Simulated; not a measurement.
# Layer-resolved density of states of puckered GeSe bilayer

The density of states of puckered GeSe bilayer, projected onto the atoms of each layer (PBE-D3(BJ), 10 × 12 k-points in the plane). Symbols along the top name the layers, the dashed line is the valence edge. The brightest or darkest 1 % of values share one colour.

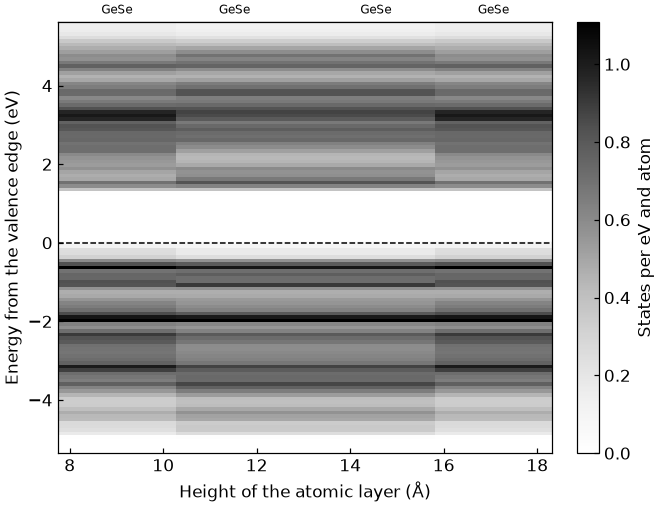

On this mesh of k-points the gap is 1.18 eV, and no layer has states in it. Whether such a sheet can be made isn't tested here.

Values given without a source come from calculations.

The run (SCF, bands and DOS, PBE-D3(BJ), GeSe, 8 atoms, k-mesh 10×12×1, cutoff 420 eV) took 98 s on 4 threads of Arm Neoverse V1, shared host.
